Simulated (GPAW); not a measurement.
## SiPH5: property calculation

SiPH5, SMILES [SiH3]P, computed with WC/sz(dzp), scalar-relativistic datasets (GPAW 26.7.0).

The geometry comes from this level: GFN2-xTB.

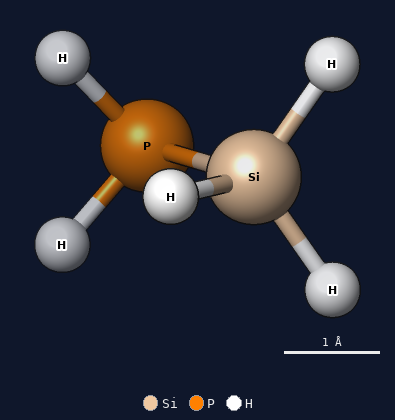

*The input geometry (ball-and-stick view, seen at an oblique angle).*

Bond lengths as drawn: H–P 1.38 Å, H–Si 1.46 to 1.47 Å and P–Si 2.23 Å.

### Input file (run.py)
```python
import numpy as np
from ase.io import read
from ase.units import Debye
from gpaw import GPAW, setup_paths
from gpaw.atom.configurations import parameters
from gpaw.atom.generator import Generator

# Structure
atoms = read('gs.sdf')
atoms.center(vacuum=5.0)

# PAW datasets for this functional
for symbol in ['H', 'P', 'Si']:
    Generator(symbol, xcname='WC', scalarrel=True, nofiles=True, txt=None).run(**parameters[symbol])
setup_paths.insert(0, '.')

# Ground state
dft = GPAW(mode='lcao', xc='WC', basis='sz(dzp)', h=0.18, maxiter=100, txt='-')
atoms.calc = dft

energy = atoms.get_potential_energy()
print(f'Energy = {energy:.5f} eV')
forces = atoms.get_forces()
print('Forces (eV/Ang)')
for symbol, f in zip(atoms.symbols, forces):
    print(f'{symbol:2} {f[0]:9.4f} {f[1]:9.4f} {f[2]:9.4f}')
dipole = atoms.get_dipole_moment() / Debye
print(f'Dipole: {np.linalg.norm(dipole):.3f} D')
homo, lumo = dft.get_homo_lumo()
print(f'HOMO: {homo:.3f} eV')
print(f'LUMO: {lumo:.3f} eV')
print(f'Gap: {lumo - homo:.3f} eV')
```

### File gs.sdf
```

     RDKit          3D

  7  6  0  0  0  0  0  0  0  0999 V2000
   -0.6408   -0.3615   -0.3959 Si  0  0  0  0  0  4  0  0  0  0  0  0
    1.0613   -0.0091    1.0077 P   0  0  0  0  0  0  0  0  0  0  0  0
   -1.8255   -0.6029    0.4263 H   0  0  0  0  0  0  0  0  0  0  0  0
   -0.2989   -1.5443   -1.1846 H   0  0  0  0  0  0  0  0  0  0  0  0
   -0.8905    0.7689   -1.2937 H   0  0  0  0  0  0  0  0  0  0  0  0
    0.6647    1.2602    1.3871 H   0  0  0  0  0  0  0  0  0  0  0  0
    1.9298    0.4888    0.0531 H   0  0  0  0  0  0  0  0  0  0  0  0
  2  1  1  0
  3  1  1  0
  4  1  1  0
  5  1  1  0
  6  2  1  0
  7  2  1  0
M  END
$$$$
```

Launch command:
```bash
python3 -u run.py | tee run.out
```

### Log
```
__  _  _
 | _ |_)|_||  |
 |__||  | ||/\| - 26.7.0

units:  Angstrom and eV
cores:  1
OpenMP: False

Versions:
  Python: 3.12.14
  ASE:    3.29.0
  Numpy:  2.5.5
  Scipy:  1.18.1
  Libxc:  7.0.0

        _gpaw.cpython-312-aarch64-linux-gnu.so

Input parameters:
  mode=LCAO(),
  basis={'default': 'sz(dzp)'},
  h=0.18,
  maxiter=100,
  xc=XC(name='WC')
         .---------------------------------.
        /|                                 |
       / |                                 |
      /  |                                 |
     /   |                                 |
    /    |                                 |
   /     |                                 |
  /      |                                 |
 *       |                                 |
 |       |              H                  |
 |       |                                 |
 |       |               P                 |
 |       |       H         H               |
 |       |          Si                     |
 |       |          H                      |
 |       |                                 |
 |       .---------------------------------.
 |      /                                 /
 |     /                                 /
 |    /                                 /
 |   /                                 /
 |  /                                 /
 | /                                 /
 |/                                 /
 *---------------------------------*

Atoms  # Å, Bohr magnetons
|   | symbol |        x |        y |        z |    initial magnetic moments |
|---|--------|----------|----------|----------|-----------------------------|
| 0 |     Si | 6.184700 | 6.182800 | 5.897800 | ( 0.0000,  0.0000,  0.0000) |
| 1 |      P | 7.886800 | 6.535200 | 7.301400 | ( 0.0000,  0.0000,  0.0000) |
| 2 |      H | 5.000000 | 5.941400 | 6.720000 | ( 0.0000,  0.0000,  0.0000) |
| 3 |      H | 6.526600 | 5.000000 | 5.109100 | ( 0.0000,  0.0000,  0.0000) |
| 4 |      H | 5.935000 | 7.313200 | 5.000000 | ( 0.0000,  0.0000,  0.0000) |
| 5 |      H | 7.490200 | 7.804500 | 7.680800 | ( 0.0000,  0.0000,  0.0000) |
| 6 |      H | 8.755300 | 7.033100 | 6.346800 | ( 0.0000,  0.0000,  0.0000) |

Unit cell  # Å
| periodic |         x |         y |         z |   lengths |    angles |
|----------|-----------|-----------|-----------|-----------|-----------|
|       no | 13.755300 |  0.000000 |  0.000000 | 13.755300 | 90.000000 |
|       no |  0.000000 | 12.804500 |  0.000000 | 12.804500 | 90.000000 |
|       no |  0.000000 |  0.000000 | 12.680800 | 12.680800 | 90.000000 |

Number of symmetries: 1
Symmetry operations  # r_c * U_cc + t_c -> r_c
|   | kind |            matrix            |
|---|------|------------------------------|
| 0 |  E   |  1, 0, 0,  0, 1, 0,  0, 0, 1 |

BZ-sampling:
  Number of BZ points: 1
  Number of IBZ points: 1

  Monkhorst-Pack size: [1, 1, 1]
  Monkhorst-Pack shift: [0, 0, 0]

K-points  # in reciprocal-cell coordinates
|   |                                coordinates |     weight |
|---|--------------------------------------------|------------|
| 0 | (  0.00000000,   0.00000000,   0.00000000) | 1.00000000 |

basis functions: 13
Spin-components: 1 (collinear spins)
Bands:           13
Projectors:      25
Spin-degeneracy: 2
Datatype:        <class 'float'>

  Storage: CPU
  Wave functions: 1_352 bytes (1_352 per core)

Parallelization:
  kpt:    1
  domain: 1
  band:   1

Density:
  Valence electrons: 14.0
  Components: 1
  Grid points: [76 72 72]
  Charge: 0.0  # |e|

Potential:
  Grid points: [76 72 72]

species:
  Si:
    name:    Silicon
    Z:       14.0
    valence: 4
    core:    10
    charge:  0.0  # [|e|]
    file:    Si.WC
    compensation charges:
      type: gauss
      rc: 0.33  # [Å]
      lmax: 2
    cutoffs:
      filter: 1.86  # [Å]
      core: 2.06  # [Å]
    projectors
    | kind |    occ | energy [eV] | rcut [Å] |
    |------|--------|-------------|----------|
    |   3s |  2.000 |     -10.776 |    1.058 |
    |   3p |  2.000 |      -4.051 |    1.058 |
    |    s |        |      16.435 |    1.058 |
    |    p |        |      23.161 |    1.058 |
    |    d |        |       0.000 |    1.058 |

    LCAO basis set for Si:
      Name: sz(dzp)
      File: Si.dzp.basis.gz
      Number of radial functions: 2
      Number of spherical harmonics: 4
        l=0, rc=6.8594 Bohr: 3s-sz confined orbital
        l=1, rc=9.0625 Bohr: 3p-sz confined orbital
      Number of RI-basis functions 0

  P:
    name:    Phosphorus
    Z:       15.0
    valence: 5
    core:    10
    charge:  0.0  # [|e|]
    file:    P.WC
    compensation charges:
      type: gauss
      rc: 0.30  # [Å]
      lmax: 2
    cutoffs:
      filter: 1.69  # [Å]
      core: 1.81  # [Å]
    projectors
    | kind |    occ | energy [eV] | rcut [Å] |
    |------|--------|-------------|----------|
    |   3s |  2.000 |     -13.926 |    0.953 |
    |   3p |  3.000 |      -5.478 |    0.953 |
    |    s |        |      13.285 |    0.953 |
    |    p |        |      21.734 |    0.953 |
    |    d |        |       0.000 |    0.953 |

    LCAO basis set for P:
      Name: sz(dzp)
      File: P.dzp.basis.gz
      Number of radial functions: 2
      Number of spherical harmonics: 4
        l=0, rc=6.0938 Bohr: 3s-sz confined orbital
        l=1, rc=7.7031 Bohr: 3p-sz confined orbital
      Number of RI-basis functions 0

  H:
    name:    Hydrogen
    Z:       1.0
    valence: 1
    core:    0
    charge:  0.0  # [|e|]
    file:    H.WC
    compensation charges:
      type: gauss
      rc: 0.15  # [Å]
      lmax: 2
    cutoffs:
      filter: 0.85  # [Å]
      core: 0.53  # [Å]
    projectors
    | kind |    occ | energy [eV] | rcut [Å] |
    |------|--------|-------------|----------|
    |   1s |  1.000 |      -6.369 |    0.476 |
    |    s |        |      20.842 |    0.476 |
    |    p |        |       0.000 |    0.476 |

    LCAO basis set for H:
      Name: sz(dzp)
      File: H.dzp.basis.gz
      Number of radial functions: 1
      Number of spherical harmonics: 1
        l=0, rc=6.4219 Bohr: 1s-sz confined orbital
      Number of RI-basis functions 0

Reference energy: -17237.792637  # eV

eigensolver:
  <gpaw.new.lcao.eigensolver.LCAOEigensolver object at 0xfa493aad5d00>
density mixing:
  MSR1-Mixer
  Pratt-step length: 0.05
  Maximum mixing coefficient: 0.75
  Old densities: 10
  SVD Regularization: 0.005
  Good broyden scale: 1.0
  Trust region scale: 1.0
  Backstep threshold: 4.0
  History deletion threshold: 6.0
  Fourier metric: weight=20.0, sigma=0.015

occupation numbers:
  # Zero width

FastPoissonSolver using
    Stencil: 6*3+1=19 point O(h^6) finite-difference Laplacian
    FFT axes: []
    FST axes: [np.int64(1), np.int64(2), np.int64(0)]

xc functional:
  name: WC with 2 nearest neighbor stencil
interpolation: tri-quintic # 5. degree polynomial

         .---------------------------------.
        /|                                 |
       / |                                 |
      /  |                                 |
     /   |                                 |
    /    |                                 |
   /     |                                 |
  /      |                                 |
 *       |                                 |
 |       |              H                  |
 |       |                                 |
 |       |               P                 |
 |       |       H         H               |
 |       |          Si                     |
 |       |          H                      |
 |       |                                 |
 |       .---------------------------------.
 |      /                                 /
 |     /                                 /
 |    /                                 /
 |   /                                 /
 |  /                                 /
 | /                                 /
 |/                                 /
 *---------------------------------*

Atoms  # Å, Bohr magnetons
|   | symbol |        x |        y |        z |    initial magnetic moments |
|---|--------|----------|----------|----------|-----------------------------|
| 0 |     Si | 6.184700 | 6.182800 | 5.897800 | ( 0.0000,  0.0000,  0.0000) |
| 1 |      P | 7.886800 | 6.535200 | 7.301400 | ( 0.0000,  0.0000,  0.0000) |
| 2 |      H | 5.000000 | 5.941400 | 6.720000 | ( 0.0000,  0.0000,  0.0000) |
| 3 |      H | 6.526600 | 5.000000 | 5.109100 | ( 0.0000,  0.0000,  0.0000) |
| 4 |      H | 5.935000 | 7.313200 | 5.000000 | ( 0.0000,  0.0000,  0.0000) |
| 5 |      H | 7.490200 | 7.804500 | 7.680800 | ( 0.0000,  0.0000,  0.0000) |
| 6 |      H | 8.755300 | 7.033100 | 6.346800 | ( 0.0000,  0.0000,  0.0000) |

Unit cell  # Å
| periodic |         x |         y |         z |   lengths |    angles |
|----------|-----------|-----------|-----------|-----------|-----------|
|       no | 13.755300 |  0.000000 |  0.000000 | 13.755300 | 90.000000 |
|       no |  0.000000 | 12.804500 |  0.000000 | 12.804500 | 90.000000 |
|       no |  0.000000 |  0.000000 | 12.680800 | 12.680800 | 90.000000 |

Number of symmetries: 1
Symmetry operations  # r_c * U_cc + t_c -> r_c
|   | kind |            matrix            |
|---|------|------------------------------|
| 0 |  E   |  1, 0, 0,  0, 1, 0,  0, 0, 1 |

BZ-sampling:
  Number of BZ points: 1
  Number of IBZ points: 1

  Monkhorst-Pack size: [1, 1, 1]
  Monkhorst-Pack shift: [0, 0, 0]

K-points  # in reciprocal-cell coordinates
|   |                                coordinates |     weight |
|---|--------------------------------------------|------------|
| 0 | (  0.00000000,   0.00000000,   0.00000000) | 1.00000000 |

basis functions: 13
Spin-components: 1 (collinear spins)
Bands:           13
Projectors:      25
Spin-degeneracy: 2
Datatype:        <class 'float'>

  Storage: CPU
  Wave functions: 1_352 bytes (1_352 per core)

Parallelization:
  kpt:    1
  domain: 1
  band:   1

Density:
  Valence electrons: 14.0
  Components: 1
  Grid points: [76 72 72]
  Charge: 0.0  # |e|

Potential:
  Grid points: [76 72 72]

species:
  Si:
    name:    Silicon
    Z:       14.0
    valence: 4
    core:    10
    charge:  0.0  # [|e|]
    file:    Si.WC
    compensation charges:
      type: gauss
      rc: 0.33  # [Å]
      lmax: 2
    cutoffs:
      filter: 1.86  # [Å]
      core: 2.06  # [Å]
    projectors
    | kind |    occ | energy [eV] | rcut [Å] |
    |------|--------|-------------|----------|
    |   3s |  2.000 |     -10.776 |    1.058 |
    |   3p |  2.000 |      -4.051 |    1.058 |
    |    s |        |      16.435 |    1.058 |
    |    p |        |      23.161 |    1.058 |
    |    d |        |       0.000 |    1.058 |

    LCAO basis set for Si:
      Name: sz(dzp)
      File: Si.dzp.basis.gz
      Number of radial functions: 2
      Number of spherical harmonics: 4
        l=0, rc=6.8594 Bohr: 3s-sz confined orbital
        l=1, rc=9.0625 Bohr: 3p-sz confined orbital
      Number of RI-basis functions 0

  P:
    name:    Phosphorus
    Z:       15.0
    valence: 5
    core:    10
    charge:  0.0  # [|e|]
    file:    P.WC
    compensation charges:
      type: gauss
      rc: 0.30  # [Å]
      lmax: 2
    cutoffs:
      filter: 1.69  # [Å]
      core: 1.81  # [Å]
    projectors
    | kind |    occ | energy [eV] | rcut [Å] |
    |------|--------|-------------|----------|
    |   3s |  2.000 |     -13.926 |    0.953 |
    |   3p |  3.000 |      -5.478 |    0.953 |
    |    s |        |      13.285 |    0.953 |
    |    p |        |      21.734 |    0.953 |
    |    d |        |       0.000 |    0.953 |

    LCAO basis set for P:
      Name: sz(dzp)
      File: P.dzp.basis.gz
      Number of radial functions: 2
      Number of spherical harmonics: 4
        l=0, rc=6.0938 Bohr: 3s-sz confined orbital
        l=1, rc=7.7031 Bohr: 3p-sz confined orbital
      Number of RI-basis functions 0

  H:
    name:    Hydrogen
    Z:       1.0
    valence: 1
    core:    0
    charge:  0.0  # [|e|]
    file:    H.WC
    compensation charges:
      type: gauss
      rc: 0.15  # [Å]
      lmax: 2
    cutoffs:
      filter: 0.85  # [Å]
      core: 0.53  # [Å]
    projectors
    | kind |    occ | energy [eV] | rcut [Å] |
    |------|--------|-------------|----------|
    |   1s |  1.000 |      -6.369 |    0.476 |
    |    s |        |      20.842 |    0.476 |
    |    p |        |       0.000 |    0.476 |

    LCAO basis set for H:
      Name: sz(dzp)
      File: H.dzp.basis.gz
      Number of radial functions: 1
      Number of spherical harmonics: 1
        l=0, rc=6.4219 Bohr: 1s-sz confined orbital
      Number of RI-basis functions 0

Reference energy: -17237.792637  # eV

eigensolver:
  <gpaw.new.lcao.eigensolver.LCAOEigensolver object at 0xfa493a92bb90>
density mixing:
  MSR1-Mixer
  Pratt-step length: 0.05
  Maximum mixing coefficient: 0.75
  Old densities: 10
  SVD Regularization: 0.005
  Good broyden scale: 1.0
  Trust region scale: 1.0
  Backstep threshold: 4.0
  History deletion threshold: 6.0
  Fourier metric: weight=20.0, sigma=0.015

occupation numbers:
  # Zero width

FastPoissonSolver using
    Stencil: 6*3+1=19 point O(h^6) finite-difference Laplacian
    FFT axes: []
    FST axes: [np.int64(1), np.int64(2), np.int64(0)]

xc functional:
  name: WC with 2 nearest neighbor stencil
interpolation: tri-quintic # 5. degree polynomial

Initialization done in: 6.086 s

convergence criteria:
- Maximum [total energy] change in last 3 cyles: 0.0005 eV / valence electron
- Maximum integral of absolute [dens]ity change: 0.0001 electrons / valence electron
- Maximum integral of absolute [eigenst]ate change: 4e-08 eV^2 / valence electron
maximum number of iterations: 100

SCF iterations
|iter     |     time |      energy | eigst |  dens |
|---------|----------|-------------|-------|-------|
|iter:   1| 00:00:06 |  -22.196745 |      c|       |
|iter:   2| 00:00:07 |  -22.068163 |      c| -0.87 |
|iter:   3| 00:00:09 |  -21.329606 |      c| -0.90 |
|iter:   4| 00:00:10 |  -21.306783 |      c| -1.59 |
|iter:   5| 00:00:11 |  -21.305267 |      c| -2.09 |
|iter:   6| 00:00:12 |  -21.305252c|      c| -2.98 |
|iter:   7| 00:00:13 |  -21.305250c|      c| -3.54 |
|iter:   8| 00:00:15 |  -21.305250c|      c| -4.18c|

Converged in 8 steps
SCF loop duration: 8.312 s (1.039 s/step)
Energy contributions relative to reference atoms: (reference = -17237.792637)

Energy contributions:
  Kinetic:          -3.418624
  Coulomb:          -2.142342
  Zero:             -0.037498
  External:          0.000000
  Xc:              -15.706785
  Entropy:           0.000000
  Spinorbit:         0.000000
  ----------------------------
  Free energy:     -21.305250
  Extrapolated:    -21.305250

dipole moment: (0.019250, 0.153827, -0.070523)  # |e|*Ang

Fermi level: -4.570
Eigenvalues  # (at kpt = [0.000, 0.000, 0.000])
| band index |      eig [eV] | occ [0-2] |
|------------|---------------|-----------|
|          0 |       -19.020 |     2.000 |
|          1 |       -15.634 |     2.000 |
|          2 |       -11.692 |     2.000 |
|          3 |       -10.873 |     2.000 |
|          4 |       -10.485 |     2.000 |
|          5 |       -10.119 |     2.000 |
|          6 |        -7.578 |     2.000 |
|          7 |        -1.562 |     0.000 |
|          8 |        -0.118 |     0.000 |
|          9 |         0.622 |     0.000 |
|         10 |         0.969 |     0.000 |
|         11 |         1.576 |     0.000 |
|         12 |         2.272 |     0.000 |

Gap: 6.016 eV
Transition (v -> c):
  (s=0, k=0, n=6, [0.00, 0.00, 0.00]) -> (s=0, k=0, n=7, [0.00, 0.00, 0.00])
No difference between direct/indirect transitions
vacuum-level: 0.000  # V
Energy = -21.30525 eV

Forces  # eV/Ang
|        x |        y |        z |
|----------|----------|----------|
|  0.66513 |  0.50003 |  0.32882 |  # Si   0
|  0.39422 | -5.43776 |  3.51640 |  # P    1
| -2.47704 | -0.54009 |  1.67923 |  # H    2
|  0.66061 | -2.46846 | -1.63751 |  # H    3
| -0.62315 |  2.27668 | -1.91651 |  # H    4
| -1.36090 |  4.09696 |  1.19278 |  # H    5
|  2.74528 |  1.58751 | -3.15298 |  # H    6

Force computation time: 0.099  # s
Forces (eV/Ang)
Si    0.6651    0.5000    0.3288
P     0.3942   -5.4378    3.5164
H    -2.4770   -0.5401    1.6792
H     0.6606   -2.4685   -1.6375
H    -0.6231    2.2767   -1.9165
H    -1.3609    4.0970    1.1928
H     2.7453    1.5875   -3.1530
Dipole: 0.818 D
HOMO: -7.578 eV
LUMO: -1.562 eV
Gap: 6.016 eV
```

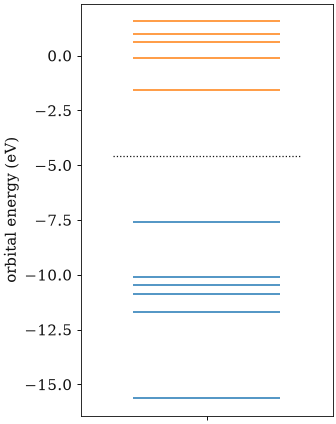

*Orbital energies near the frontier; the dotted line parts filled from empty levels, and levels within 0.02 eV of each other stand side by side.*

Highest filled −7.58 eV, lowest empty −1.56 eV, 6.02 eV apart.

### Summary

- outcome: converged
- energy relative to the program's reference atoms: −21.3052 eV
- basis functions: 13
- largest force: 6.488 eV/Å
- HOMO: −7.58 eV
- LUMO: −1.56 eV
- dipole moment: 0.82 D
- hardware: 1 thread of Arm Neoverse V1, 24 GiB of memory available, shared host
- wall time: 16 s
- peak memory: 0.88 GiB

### Remarks

Further notes kept with the run: datasets made with stock radii, not tested.
